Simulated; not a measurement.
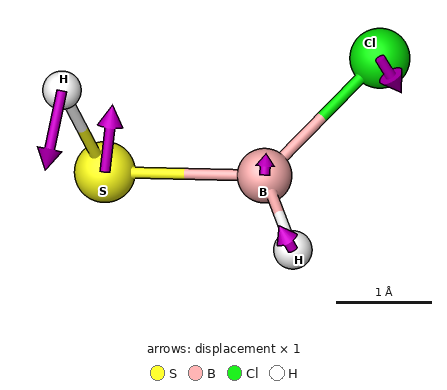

This is a relaxation of BH₂SCl (coarse preliminary run). The starting structure is drawn; purple arrows show the displacements, at their true length. The two geometries are superimposed by the best rigid fit.

Style: ball-and-stick. Shown at a tilt.

The start comes from a force field.

Computed with RKS PBE-D4/def2-SVP.

The input:
```yaml
crystal:
  periodic: [false, false, false]
  atoms:
    - {symbol: S, position_ang: [-1.315100, 0.457600, 0.134300]}
    - {symbol: B, position_ang: [0.423000, -0.037400, 0.335900]}
    - {symbol: Cl, position_ang: [0.824000, -1.824900, 0.325700]}
    - {symbol: H, position_ang: [-1.159700, 0.561100, -1.281600]}
    - {symbol: H, position_ang: [1.277700, 0.769800, 0.444300]}
basis:
  gaussian: {orbitals: def2-SVP}
hamiltonian: {xc: pbe, dispersion: d4}
relax: {f_tol: 0.03, max_steps: 200}
```

Q: What did the optimiser do to the structure, and how much energy did it gain?

A: The atom that moves furthest after the best rigid fit is H4 (0.87 Å). By element the largest moves are H 0.87 Å, S 0.73 Å, Cl 0.49 Å, B 0.24 Å. Some distances before and after: B2–Cl3 1.832 → 1.758 Å, S1–H4 1.428 → 1.363 Å, B2–H5 1.181 → 1.210 Å, S1–B2 1.818 → 1.793 Å. Bond angles that change, for instance: B2–S1–H4 91.5° → 95.8°. Among other motions, groups turn about S1–B2 by about 85°. After 8 accepted moves (9 points after the start) the energy has fallen by 0.834 eV. The largest force component goes from 1.9 to 0.019 eV/Å. The line search rejected the trial step at point 7 of the run, counted from 0.

Time and hardware: the run behind this (5 atoms in its input) took 8.5 s of wall time on 2 threads (processor not recorded). The program was a development build.
